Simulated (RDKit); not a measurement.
C₂H₇PSi: geometry relaxation

The run: geometry relaxation of C₂H₇PSi. Method and program: MMFF94 (RDKit 2026.09.1).

The geometry comes from this level: GFN2-xTB.

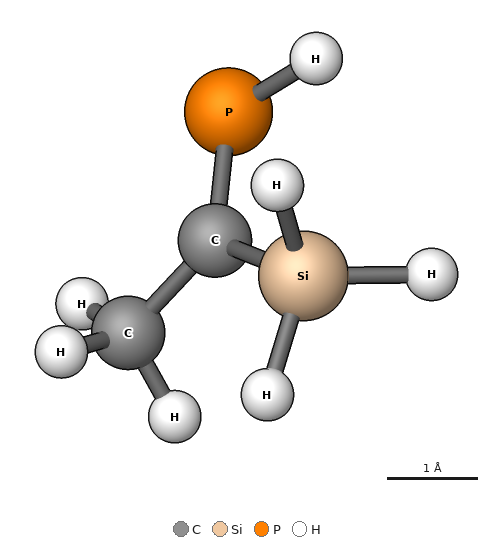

Figure 1. The structure as given in the input (ball-and-stick view, seen at a tilt).

### Input (run.py)
```python
# MMFF94 minimise with RDKit
import json
import numpy as np
from rdkit import Chem
from rdkit.Chem import AllChem
from rdkit.Chem import rdDetermineBonds

mol = Chem.MolFromXYZFile("mol.xyz")
rdDetermineBonds.DetermineBonds(mol, charge=0)
print("perceived SMILES:", Chem.MolToSmiles(Chem.RemoveHs(mol)))
symbols = [a.GetSymbol() for a in mol.GetAtoms()]
start = mol.GetConformer().GetPositions().copy()

props = AllChem.MMFFGetMoleculeProperties(mol, mmffVariant="MMFF94")
ff = AllChem.MMFFGetMoleculeForceField(mol, props)
e0 = ff.CalcEnergy()
print(f"start   E = {e0:.5f} kcal/mol")
path, flag, n = [], 1, 0
while flag and n < 2000:
    flag = ff.Minimize(maxIts=50, forceTol=0.0001)
    n += 50
    path.append((n, ff.CalcEnergy(), mol.GetConformer().GetPositions().tolist()))
    print(f"{n:5d}   E = {path[-1][1]:.5f} kcal/mol")
print("converged" if flag == 0 else "iteration limit reached")
final = mol.GetConformer().GetPositions()
for a, p in zip(symbols, final):
    print(f"{a:<2} {p[0]:11.5f} {p[1]:11.5f} {p[2]:11.5f}")
print(f"energy gained {e0 - path[-1][1]:.4f} kcal/mol")
json.dump(dict(symbols=symbols, start=start.tolist(), start_energy=e0, energy=path[-1][1], final=final.tolist(), path=path, success=flag == 0), open("results.json", "w"))
```

### File mol.xyz
```
11

C     -0.592230     1.442880    -0.227710
C     -0.288280    -0.012340    -0.414060
Si     0.853200    -0.842310     0.847380
P     -0.978420    -0.816460    -1.723340
H      0.330250     2.024780    -0.244620
H     -1.060550     1.608790     0.743480
H     -1.256430     1.820910    -1.004020
H      0.130300    -1.933980     1.505180
H      1.254750     0.165790     1.829140
H      2.028950    -1.375210     0.153910
H     -0.421540    -2.082850    -1.465340
```

Run on 1 thread of Intel Xeon (Granite Rapids), 192 GiB of memory available, shared host.

Command:
```bash
python run.py
```

### The program's output
```
perceived SMILES: [H]/P=C(/C)[SiH3]
start   E = 20.59674 kcal/mol
   50   E = 17.09302 kcal/mol
converged
C     -0.59663     1.49352    -0.21304
C     -0.32792     0.02685    -0.45063
Si     0.81494    -0.82482     0.80139
P     -0.95567    -0.94007    -1.74095
H      0.34272     2.05459    -0.23881
H     -1.06963     1.63339     0.76397
H     -1.26259     1.89676    -0.98163
H      0.11203    -1.93617     1.49454
H      1.26182     0.14854     1.83210
H      2.02444    -1.37227     0.13278
H     -0.34352    -2.18032    -1.39972
energy gained 3.5037 kcal/mol
```

### Key numbers

| quantity | value |
| --- | --- |
| outcome | converged |
| total energy | 0.027239 hartree |
| peak memory | 0.073 GiB |

Run time: the RDKit run behind this (11 atoms in its input) took 0.12 s of wall time on one thread of Intel Xeon 6975P-C (Granite Rapids). The machine was shared, so the time is rough.
